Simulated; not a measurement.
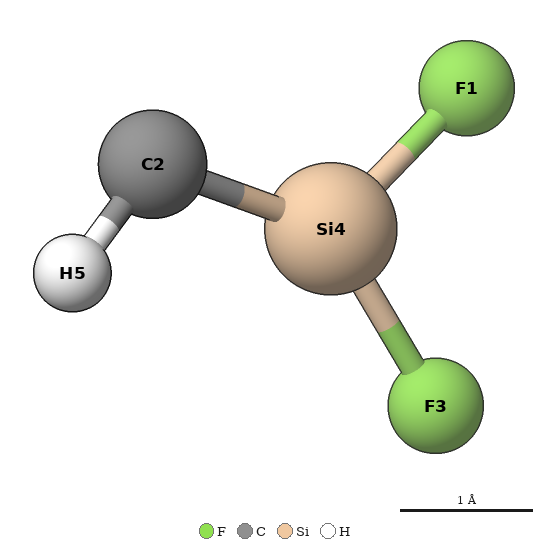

State: charge −1, singlet. The geometry was computed by an optimisation with PBE0-D4/def2-TZVPD. No frequency run is at hand to confirm it as a minimum.

Q: What is the geometry at Si4?

A: Si4 has 3 neighbours (F1 at 1.63, C2 at 1.68, F3 at 1.64 Å); the arrangement is trigonal planar.

Q: What is the geometry at C2?

A: C2 has 2 neighbours (Si4 at 1.68, H5 at 1.10 Å); the arrangement is bent.

Timing: the PBE0-D4/def2-TZVPD run behind this (5 atoms in its input) needed 26 s of wall time on 2 threads of Arm Neoverse V1. The host was shared with other jobs. The program was a development build.
